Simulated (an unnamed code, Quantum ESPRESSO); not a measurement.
# Complex bands of KTaO3, cubic perovskite type, lattice constant set to 3.851 Å, part 3 of 3

Aim: how fast states decay in the gap of KTaO3, cubic perovskite type, lattice constant set to 3.851 Å.

Quantum ESPRESSO 7.5; plane-wave DFT, LDA, JTH PAW pseudopotentials; cross-check by the unnamed code with PAW datasets.

So far. Step 2 (SCF with pw.x): The run needed 14 iterations to bring the estimated error under 1e-09 Ry.

## 4. Complex band structure, with epsproj = 0.001

Level of this step: complex band structure by pwcond; plane-wave DFT, LDA, JTH PAW pseudopotentials (Quantum ESPRESSO).

A sensitivity test on the input.

The input, cbs.w.in:

```
&inputcond
  outdir = './out'
  prefixl = 'scf'
  band_file = 'cbs.w'
  ikind = 0
  ewind = 4.0
  epsproj = 0.001
  nz1 = 7
  energy0 = 4.93
  denergy = -0.17
/
4
  0.00000000 0.00000000 1.00000000
  0.50000000 0.00000000 1.00000000
  0.50000000 0.50000000 1.00000000
  0.25000000 0.00000000 1.00000000
42
```

Launch:

```
$ OMP_NUM_THREADS=1 mpirun -n 2 pwcond.x -in cbs.w.in > cbs.w.out
```

Numbers of over 12 decimals in the logs are rounded to 6 here.

Output:

```text
[banner, memory and clock lines left out]
Program PWCOND v.7.5 starts
[citation notice left out]

[...]
./out/scf.save/
     file K.LDA_PW-JTH.UPF: wavefunction(s)  3S 4S 3P 4P 0D renormalized
     file O.LDA_PW-JTH.UPF: wavefunction(s)  0S 2P 0P renormalized
     file Ta.LDA_PW-JTH.UPF: wavefunction(s)  5S 6S 5P 6P 5D 0D renormalized

     IMPORTANT: XC functional enforced from input :
     Exchange-correlation= PW
                           (   1   4   0   0   0   0   0)
     Any further DFT definition will be discarded
     Please, verify this is what you really want

     Check: negative core charge=   -0.000003
     Reading collected, re-writing distributed wavefunctions

===== INPUT FILE containing the left lead =====

     GEOMETRY:

     lattice parameter (alat)  =       7.2773  a.u.
     the volume                =     385.4048 (a.u.)^3
     the cross section         =      52.9596 (a.u.)^2
     l of the unit cell        =       1.0000 (alat)
     number of atoms/cell      =            5
     number of atomic types    =            3

     crystal axes: (cart. coord. in units of alat)
               a(1) = (  1.0000  0.0000  0.0000 )
               a(2) = (  0.0000  1.0000  0.0000 )
               a(3) = (  0.0000  0.0000  1.0000 )

   Cartesian axes

     site n.     atom                  positions (alat units)
          1        K      tau(  1)=(  0.0000  0.0000  1.0000  )
          2        O      tau(  2)=(  0.5000  0.5000  1.0000  )
          3        Ta     tau(  3)=(  0.5000  0.5000  0.5000  )
          4        O      tau(  4)=(  0.5000  0.0000  0.5000  )
          5        O      tau(  5)=(  0.0000  0.5000  0.5000  )

     nr1s                      =           32
     nr2s                      =           32
     nr3s                      =           32
     nr1sx                     =           32
     nr2sx                     =           32
     nr3sx                     =           32
     nr1                       =           45
     nr2                       =           45
     nr3                       =           45
     nr1x                      =           45
     nr2x                      =           45
     nr3x                      =           45

 _______________________________
  Radii of nonlocal spheres:

     type       ibeta     ang. mom.          radius (alat units)
       K          1         0                    0.2925
       K          2         0                    0.2925
       K          3         1                    0.2925
       K          4         1                    0.2925
       K          5         2                    0.2925
       O          1         0                    0.1941
       O          2         0                    0.1941
       O          3         1                    0.1941
       O          4         1                    0.1941
       Ta         1         0                    0.3287
       Ta         2         0                    0.3287
       Ta         3         1                    0.3287
       Ta         4         1                    0.3287
       Ta         5         2                    0.3287
       Ta         6         2                    0.3287
----- General information -----

----- Complex band structure calculation -----

     nrx                       =           32
     nry                       =           32
     nz1                       =            7

     energy0               =         4.9E+00
     denergy               =        -1.7E-01
     nenergy               =         42
     ecut2d                =         4.5E+01
     ewind                 =         4.0E+00
     epsproj               =         1.0E-03

     number of k_|| points=    4
                       cryst. coord.
        k(    1) = (   0.0000000   0.0000000), wk =   0.2500000
        k(    2) = (   0.5000000   0.0000000), wk =   0.2500000
        k(    3) = (   0.5000000   0.5000000), wk =   0.2500000
        k(    4) = (   0.2500000   0.0000000), wk =   0.2500000
----- Information about left lead -----

     nocros                   =           21
     noins                    =           34
     norb                     =           76
     norbf                    =           76
     nrz                      =           32

      iorb      type   ibeta   ang. mom.   m       position (alat)
        1        1       1        0        1   taunew(   1)=(  0.0000  0.0000  0.0000)
        2        1       2        0        1   taunew(   2)=(  0.0000  0.0000  0.0000)
[...]
76        2       4        1        3   taunew(  76)=(  0.5000  0.5000  1.0000)
    k slab    z(k)  z(k+1)     crossing(iorb=1,norb)
    1   0.0000 0.0312 0.0312   1111111111111111111110000000000000000000000000000000000000000000000000000000
    2   0.0312 0.0625 0.0312   1111111111111111111110000000000000000000000000000000000000000000000000000000
[...]
32   0.9688 1.0000 0.0312   0000000000000000000000000000000000000000000000000000000111111111111111111111
 ngper, shell number =          185          28
 ngper, n2d =          185          70
---  E-Ef =    4.9300000  k =    0.0000000   0.0000000
---  ie =          1  ik =          1
 Nchannels of the left tip =            2
 Right moving states:
   k1(2pi/a)   k2(2pi/a)   E-Ef (eV)
   0.3447123  -0.0000000   4.9300000
   0.3447123  -0.0000000   4.9300000
 Left moving states:
   k1(2pi/a)   k2(2pi/a)   E-Ef (eV)
  -0.3447123  -0.0000000   4.9300000
  -0.3447123  -0.0000000   4.9300000

---  E-Ef =    4.7600000  k =    0.0000000   0.0000000
---  ie =          2  ik =          1
 Nchannels of the left tip =            2
 Right moving states:
   k1(2pi/a)   k2(2pi/a)   E-Ef (eV)
   0.3254386  -0.0000000   4.7600000
   0.3254386  -0.0000000   4.7600000
 Left moving states:
   k1(2pi/a)   k2(2pi/a)   E-Ef (eV)
  -0.3254386  -0.0000000   4.7600000
  -0.3254386  -0.0000000   4.7600000
[... further energies and points left out ...]
---  E-Ef =   -1.8700000  k =    0.2500000   0.0000000
---  ie =         41  ik =          4
 Nchannels of the left tip =            0
 Right moving states:
   k1(2pi/a)   k2(2pi/a)   E-Ef (eV)
 Left moving states:
   k1(2pi/a)   k2(2pi/a)   E-Ef (eV)

---  E-Ef =   -2.0400000  k =    0.2500000   0.0000000
---  ie =         42  ik =          4
 Nchannels of the left tip =            2
 Right moving states:
   k1(2pi/a)   k2(2pi/a)   E-Ef (eV)
  -0.0233429   0.0000000  -2.0400000
  -0.0959097   0.0000000  -2.0400000
 Left moving states:
   k1(2pi/a)   k2(2pi/a)   E-Ef (eV)
   0.0233429   0.0000000  -2.0400000
   0.0959097   0.0000000  -2.0400000

[...]
```

The changed values were drawn from a wide range, not chosen for quality; the comparison shows what they did here together.

Beside the run it was changed from:

```tsv
quantity	this run	unchanged run	difference
peak of the smallest κ at the zone centre (Å⁻¹)	0.234	0.236	-0.0020
peak of the smallest κ at (1/2, 0) (Å⁻¹)	0.258	0.259	-0.0010
```

The physical values in this table move by up to 0.85 %.

## 5. Complex bands with pwcond.x, with kind = 1

One more run, with a changed input.

The input, cbs.bad.in:

```
&inputcond
  outdir = './out'
  prefixl = 'scf'
  band_file = 'cbs.bad'
  ikind = 0
  ewind = 4.0
  epsproj = 1e-05
  nz1 = 7
  kind = 1
  energy0 = 4.93
  denergy = -0.17
/
4
  0.00000000 0.00000000 1.00000000
  0.50000000 0.00000000 1.00000000
  0.50000000 0.50000000 1.00000000
  0.25000000 0.00000000 1.00000000
42
```

Launch:

```
$ OMP_NUM_THREADS=1 mpirun -n 2 pwcond.x -in cbs.bad.in > cbs.bad.out
```

Output:

```text
[banner, memory and clock lines left out]
Program PWCOND v.7.5 starts

          URL

 %%%%%%%%%%%%%%%%%%%%%%%%%%%%%%%%%%%%%%%%%%%%%%%%%%%%%%%%%%%%%%%%%%%%%%%%%%%%%%
     Error in routine do_cond (5010):
     reading inputcond namelist
 %%%%%%%%%%%%%%%%%%%%%%%%%%%%%%%%%%%%%%%%%%%%%%%%%%%%%%%%%%%%%%%%%%%%%%%%%%%%%%

     stopping ...
[the rest left out]
```

The program refused the input before any cycle.

A key was misspelt on purpose.

The message: “do_cond (5010): reading inputcond namelist”. The namelist reader stops at a key that the namelist doesn't hold; the line has to be put right or, where the proper key already stands in the input, deleted.

## 6. Cross-check with the unnamed code

As a check, the same structure is run in the unnamed code.

Level of this step: plane-wave DFT, LDA, unnamed-code PAW (unnamed code).

The input, input.yaml:

```yaml
crystal:
  lattice:
    - [3.851, 0.0, 0.0]
    - [0.0, 3.851, 0.0]
    - [0.0, 0.0, 3.851]
  atoms:
    - { symbol: K, position: [0.0, 0.0, 0.0] }
    - { symbol: O, position: [0.5, 0.5, 0.0] }
    - { symbol: Ta, position: [0.5, 0.5, 0.5] }
    - { symbol: O, position: [0.5, 0.0, 0.5] }
    - { symbol: O, position: [0.0, 0.5, 0.5] }
kpoints:
  mp_grid: { grid: [6, 6, 6] }
hamiltonian:
  xc: lda
scf:
  occupations: { method: fixed }
  convergence: { dr2_threshold: 1.0e-09 }
output:
  transmission:
    leads: [[0, 0]]
    kpoints: [[0, 0], [0.5, 0], [0.5, 0.5], [0.25, 0]]
    e_range: [-2.04, 4.93]
    de: 0.17
```

Launch:

```
$ dft run input.yaml --threads 2 --pin off --max-ram 4096MiB --backend cpu --events-out ev --progress --plain --runs-dir out
```

Output:

```text
Engine: dft, x86_64-unknown-linux-gnu
Pseudopotentials: kind: paw
Pseudopotential: K, paw, valence charge 9, recommended cutoff 420 eV (normal), K.paw
Pseudopotential: O, paw, valence charge 6, recommended cutoff 420 eV (normal), O.paw
Pseudopotential: Ta, paw, valence charge 13, recommended cutoff 420 eV (normal), Ta.paw
Functional definition: SPW92
  exchange = slater_x
  correlation = pw_c
Crystal: 5 atoms, lattice volume = 57.111 Å³
Basis set: ecut = 420 eV, 1141 PW (Γ)
Bands: 25, of which v1, the nominal top of the filled ones, is band 20 counted from 1 (19 counted from 0)
Symmetry: 48 space group operations
Space group: Pm-3m (ITA 221), of the structure as read, at distance tolerance 3.9e-5 Å
k-points: 20 of 216
Non-local potential: K, projectors of the file, l = 0: 3, l = 1: 2, l = 2: 2
Non-local potential: O, projectors of the file, l = 0: 2, l = 1: 2, l = 2: 1
Non-local potential: Ta, projectors of the file, l = 0: 3, l = 1: 2, l = 2: 2, l = 3: 1
PAW form: soft (Blöchl's): semilocal exchange-correlation on the pseudo side does not see the compensation charge
PAW frozen core: K, regenerated for the run's functional, and the local potential with it (the file was generated under x = pbe(κ = 0.804, μ = 0.219515), c = pbe(β = 0.066725))
PAW frozen core: O, regenerated for the run's functional, and the local potential with it (the file was generated under x = pbe(κ = 0.804, μ = 0.219515), c = pbe(β = 0.066725))
PAW frozen core: Ta, regenerated for the run's functional, and the local potential with it (the file was generated under x = pbe(κ = 0.804, μ = 0.219515), c = pbe(β = 0.066725))
PAW one-centre angular grid: K, 110 points (default); XC on 64 Gauss nodes
PAW one-centre angular grid: O, 110 points (default); XC on 64 Gauss nodes
PAW one-centre angular grid: Ta, 590 points (default); XC on 64 Gauss nodes
Initial density: superposition of atomic densities (neutral atoms: chi_scale 0, normalization atom), corrected by the library's trained network
Initial wavefunctions: pseudopotential atomic-orbital guess
Functional: x = slater, c = lda
SCF iter   1: F=—  HF=-12850.801922 eV  |F-HF|=—  |Δ(HF+E_count)|=         —  Δρ=1.93e-2  dr2=1.91e-1  ethr=1.77e-3  ⟨swp⟩=4.8  Hψ=2140  notcnv=0  defer=50
preconditioner: auto → Resta (q_TF=auto, 2.571 Å⁻¹)  ε∞=4.4  [insulator: Δε(μ)=1.957 eV  Ē_g=15.020 eV  n_scr=18 (ndim 8)  ℏωp=27.8 eV  f_vac=0.007  ε∞_Penn≈4.4]
SCF iter   2: F=—  HF=-12850.756556 eV  |F-HF|=—  |Δ(HF+E_count)|=   4.54e-2  Δρ=5.89e-3  dr2=8.26e-3  ethr=4.77e-4  ⟨swp⟩=2.1  Hψ=886  notcnv=0  defer=50
SCF iter   3: F=—  HF=-12850.754256 eV  |F-HF|=—  |Δ(HF+E_count)|=   2.30e-3  Δρ=2.53e-3  dr2=1.80e-3  ethr=2.07e-5  ⟨swp⟩=2.0  Hψ=818  notcnv=0  defer=53
SCF iter   4: F=—  HF=-12850.753760 eV  |F-HF|=—  |Δ(HF+E_count)|=   4.96e-4  Δρ=4.23e-4  dr2=5.75e-5  ethr=4.50e-6  ⟨swp⟩=2.0  Hψ=574  notcnv=0  defer=51
SCF iter   5: F=—  HF=-12850.753754 eV  |F-HF|=—  |Δ(HF+E_count)|=   6.02e-6  Δρ=4.23e-5  dr2=9.30e-7  ethr=1.44e-7  ⟨swp⟩=2.5  Hψ=617  notcnv=0  defer=21
SCF iter   6: F=—  HF=-12850.753756 eV  |F-HF|=—  |Δ(HF+E_count)|=   2.76e-6  Δρ=6.99e-6  dr2=3.21e-8  ethr=2.32e-9  ⟨swp⟩=2.2  Hψ=785  notcnv=0  defer=20
SCF iter   7: F=—  HF=-12850.753756 eV  |F-HF|=—  |Δ(HF+E_count)|=   1.01e-8  Δρ=1.53e-6  dr2=1.12e-9  ethr=8.02e-11  ⟨swp⟩=2.2  Hψ=688  notcnv=0  defer=20
SCF iter   8: F=-12850.753756 eV  HF=-12850.753756 eV  |F-HF|=0.00e0  |Δ(HF+E_count)|=  1.95e-10  Δρ=2.24e-7  dr2=1.43e-11  ethr=2.50e-12  ⟨swp⟩=7.8  Hψ=1673  notcnv=0
SCF 1 converged in 8 iterations: F = -12850.753756 eV  dr2 = 1.43e-11
  greatest PAW one-centre occupation: 1.000 electrons in one spin orbital (limit 2), on the Ta atom at site 2 (counted from 0), in its partial waves of l = 0
transmission: 6 of 24 steps passed
transmission: 12 of 24 steps passed
transmission: 18 of 24 steps passed
transmission: 24 of 24 steps passed
SCF converged after 8 iterations
Free energy (F): -12850.753756 eV
Harris-Foulkes:  -12850.753756 eV  (|F-HF|=0.00e0)
Internal energy: -12850.753756 eV  (E = F + TS)
E sigma→0 (E₀):  -12850.753756 eV
Fermi energy:    9.919179 eV
--- Per-component energies (eV) ---
  E_band       = -203.118142
  E_kinetic    = 1154.557728
  E_local      = -2098.595148  (includes V_loc(G=0)·N_el)
  E_nonlocal   = 187.386849
  E_hartree    = 733.925487
  E_xc         = -571.177511
  E_vxc        = -652.253017  (∫ρ·V_xc dr)
  E_paw        = -9335.739125  (= ΣΔE_a)
  E_vpaw       = -262.073000  (= ΣTr[D̂ρ^β])
  E_aug_tail   = 0.007539  (compensation charges beyond the density's cutoff)
  E_ewald      = -2921.926741
  E_core_change = 0.807167  (= ΣΔE_core)
  E_smearing   = -0.000000  (= −TS)
  E_closure    = 0.000000  (closes the sum)
  Σ components = -12850.753756   (vs F -12850.753756, Δ=0.00e0)
--- Band table (eV; the first three rows and the last of 20) ---
  k-point 0: bands = [... 16 lower, 8.6802, 9.3945, 9.3945, 9.3945, 12.1968, 12.1968, 12.1968, 17.1655, ... 1 higher]
  k-point 1: bands = [... 16 lower, 8.5188, 8.5570, 9.2692, 9.2692, 12.2496, 13.1372, 13.1372, 17.6795, ... 1 higher]
  k-point 2: bands = [... 16 lower, 7.7840, 8.2207, 9.1770, 9.1770, 12.3598, 14.7696, 14.7696, 18.0765, ... 1 higher]
  k-point 19: bands = [... 16 lower, 5.6790, 9.9192, 9.9192, 9.9192, 17.3420, 17.3420, 17.3420, 18.9566, ... 1 higher]
--- Transmission ---
  basis      : 137 plane waves across, 6 finite elements along
  points     : 4, as listed
  energies   : 42 from -2.040000 to 4.930000 eV about the Fermi level, 0.170000 eV apart; the leads are filled to 1.138827 eV, and channels, transmission and decay are at 1.190000 eV
  crystal 0  : K1O3Ta1, at the sites [0, 0], period 3.8510 Å: whole cells are its period
    offset         : up to 0.0000 Å between an atom of the period and one for which it stands
    channels       : 0.000000e0 a spin
    conductance    : none, the energies end too early or step too widely for 300 K: set another output.transmission.e_range or a lower de, or, where they end at an eighth of basis.ecutwfc, a higher one
    slowest decay  : 0.2235 /Å at (0.0000, 0.0000)
```

The job ended after 19 s (2 threads; peak memory 0.48 GiB; 24 s of CPU time).

Read from the output:

| Property | Result |
| --- | --- |
| free energy | -12850.7538 eV |
| gap by band count | 2.278 eV |
| symmetry operations | 48 |
| slowest decay at the grid energy nearest mid-gap | 0.2235 Å⁻¹ |
| peak of the smallest κ at the zone centre | 0.2392 Å⁻¹ |
| peak of the smallest κ at (1/2, 0) | 0.2593 Å⁻¹ |
| peak of the smallest κ at (1/4, 0) | 0.2520 Å⁻¹ |
| valence top, on the run's zero | 9.919 eV |

K across = (0, 0) in the cell's reciprocal vectors; values within 0.0025 1/Å of each other count once, columns are sorted by size at each energy, a dash where no further value was kept. Im kz of the slowest decaying states against energy, zero at the highest filled level of the SCF mesh:

```tsv
energy (eV)	decay 1 (Å⁻¹)	decay 2 (Å⁻¹)	decay 3 (Å⁻¹)
-2.04	0.194	0.304	0.488
-1.53	0.337	0.858	1.06
-1.02	0.176	0.279	0.435
-0.51	0.0311	0.0663	0.449
0.00	0.164	0.227	0.530
0.17	0.185	0.237	0.548
0.68	0.229	0.243	0.582
1.19	0.224	0.258	0.598
1.70	0.177	0.278	0.606
2.21	0.0648	0.284	0.292
2.72	0.301	0.436	0.601
3.40	0.307	0.584	0.619
3.91	0.307	0.565	0.603
4.42	0.302	0.539	0.582
4.93	0.294	0.505	0.553
```

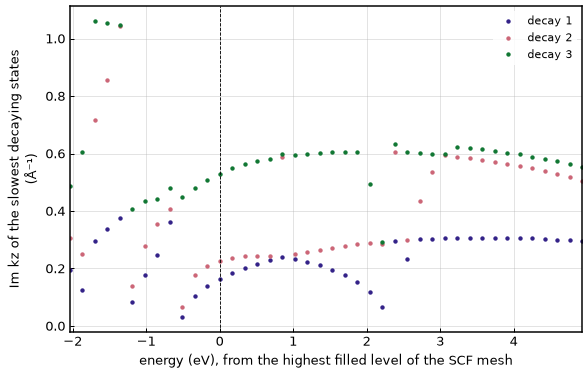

Im kz of the slowest decaying states, plotted against energy.

K across = (0, 0) in the cell's reciprocal vectors. The Re kz of states that move upwards by energy, zero at the highest filled level of the SCF mesh:

```tsv
energy (eV)	channel 1 (Å⁻¹)	channel 2 (Å⁻¹)	channel 3 (Å⁻¹)	channel 4 (Å⁻¹)
-2.040	-0.495	-0.429	-0.429	-
-1.530	-0.386	-0.315	-0.214	-0.214
-1.020	-0.190	-	-	-
-0.510	-	-	-	-
0.000	-	-	-	-
0.510	-	-	-	-
1.020	-	-	-	-
1.530	-	-	-	-
2.040	-	-	-	-
2.550	0.136	0.136	-	-
3.060	0.244	0.244	-	-
3.570	0.331	0.331	-	-
4.080	0.414	0.414	-	-
4.420	0.469	0.469	-	-
```

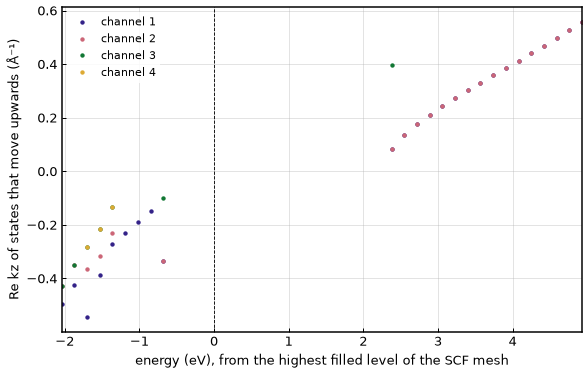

Re kz of states that move upwards against energy.

K across = (1/2, 0) in the cell's reciprocal vectors; values within 0.0025 1/Å of each other count once, columns are sorted by size at each energy, a dash where no further value was kept. Table of Im kz of the slowest decaying states by energy, zero at the highest filled level of the SCF mesh:

```tsv
energy (eV)	decay 1 (Å⁻¹)	decay 2 (Å⁻¹)	decay 3 (Å⁻¹)
-2.04	0.166	0.318	0.348
-1.53	0.100	0.195	0.666
-1.02	0.469	0.680	0.727
-0.51	0.125	0.179	0.608
0.00	0.134	0.198	0.250
0.17	0.214	0.259	0.284
0.68	0.250	0.266	0.584
1.19	0.250	0.275	0.610
1.70	0.211	0.294	0.620
2.21	0.136	0.307	0.619
2.72	0.315	0.610	0.854
3.40	0.321	0.586	0.848
3.91	0.321	0.559	0.840
4.42	0.318	0.521	0.827
4.93	0.312	0.467	0.812
```

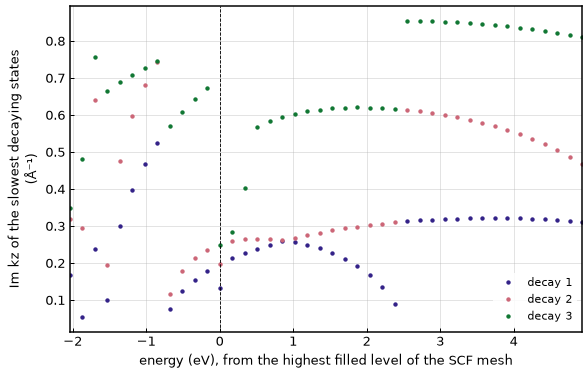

Im kz of the slowest decaying states, plotted against energy.

K across = (1/2, 1/2) in the cell's reciprocal vectors; values within 0.0025 1/Å of each other count once, columns are sorted by size at each energy, a dash where no further value was kept. The Im kz of the slowest decaying states by energy, zero at the highest filled level of the SCF mesh:

```tsv
energy (eV)	decay 1 (Å⁻¹)	decay 2 (Å⁻¹)	decay 3 (Å⁻¹)
-2.04	0.197	0.649	1.25
-1.70	0.122	0.680	1.25
-1.19	0.0918	0.719	1.23
-0.85	0.153	0.742	1.12
-0.34	0.208	0.769	0.842
0.00	0.0181	0.0800	0.235
0.34	0.256	0.281	0.798
0.85	0.281	0.435	0.815
1.19	0.294	0.510	0.824
1.70	0.310	0.603	0.833
2.04	0.318	0.655	0.838
2.55	0.328	0.722	0.841
2.89	0.332	0.757	0.841
3.23	0.335	0.784	0.840
3.74	0.337	0.796	0.812
4.08	0.336	0.685	0.822
4.59	0.334	0.549	0.820
4.93	0.330	0.455	0.811
```

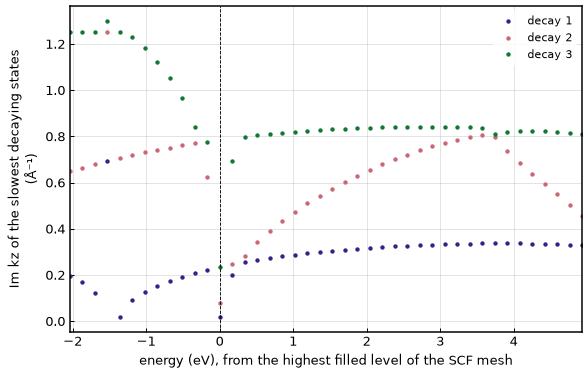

Im kz of the slowest decaying states, plotted against energy.

K across = (1/4, 0) in the cell's reciprocal vectors; values within 0.0025 1/Å of each other count once, columns are sorted by size at each energy, a dash where no further value was kept. Im kz of the slowest decaying states against energy, zero at the highest filled level of the SCF mesh:

```tsv
energy (eV)	decay 1 (Å⁻¹)	decay 2 (Å⁻¹)	decay 3 (Å⁻¹)
-2.04	0.148	0.374	0.539
-1.53	0.178	0.408	0.701
-1.02	0.503	0.581	0.656
-0.51	0.111	0.159	0.315
0.00	0.192	0.239	0.447
0.17	0.209	0.249	0.466
0.68	0.247	0.255	0.500
1.19	0.238	0.273	0.514
1.70	0.195	0.293	0.513
2.21	0.105	0.307	0.502
2.72	0.318	0.478	0.820
3.40	0.349	0.475	0.819
3.91	0.168	0.300	0.449
4.42	0.307	0.507	0.557
4.93	0.303	0.557	0.719
```

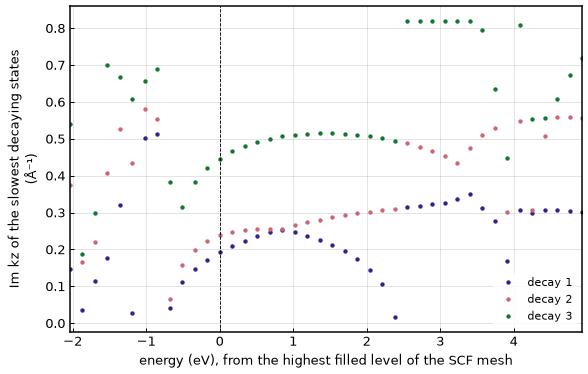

Im kz of the slowest decaying states, plotted against energy.

## 7. Worked from the printed numbers

T falls as exp(−2κd). With κ = 0.223 1/Å, 10 Å of barrier pass exp(−2 × 0.223 × 10) = 0.012 of that channel, interfaces aside.

## 8. Outcome

```yaml
gap_on_the_scf_mesh: 2.22 eV
smallest_kappa_at_mid_gap_among_the_four_k_points_at_the_zone_centre: 0.223 Å⁻¹
peak_of_the_smallest_kappa_in_the_stop_band_at_the_zone_centre: 0.236 Å⁻¹
peak_of_the_smallest_kappa_in_the_stop_band_at_1_over_2_0: 0.259 Å⁻¹
peak_of_the_smallest_kappa_in_the_stop_band_at_1_over_4_0: 0.248 Å⁻¹
energy_of_the_peak_at_the_zone_centre_over_the_highest_filled_level: 0.85 eV
peak_at_the_zone_centre_by_dft: 0.239 Å⁻¹
```

In words: With a gap of 2.22 eV on the mesh, the smallest κ at mid-gap among the four k points, at the zone centre is 0.223 Å⁻¹ (LDA, JTH PAW). For a barrier with the Fermi level at mid-gap the slowest state found, at the zone centre, loses a factor of ten in probability every 5.2 Å or so. Stop bands away from the zone centre are mostly wider than the gap, so their peaks can lie above the conduction bottom. At the zone centre pwcond's peak is 0.236 and the unnamed code's 0.239 1/Å, 1 % apart. A semilocal gap is too small, often by a third to a half and by more in narrow-gap crystals, so real barriers decay faster. Spin-orbit coupling is left out; depending on the atoms that carry the levels of interest, it can split and shift them by tenths of an eV to an eV or more.

[Logs are printed without paths, hosts, clocks, repeated set-up lines and the standing remarks that a program may print on its own settings, such as how far it seeks lower states.]

[Hosts, paths, dates, database ids (printed as entryN), source tags and the programs' standing remarks are cut or masked in the printed files.]

[Maps of the electrostatic potential energy from the unnamed code leave out the sawtooth potential of an applied field or a dipole correction, so their vacuum need not be flat; planar profiles and work functions include it.]
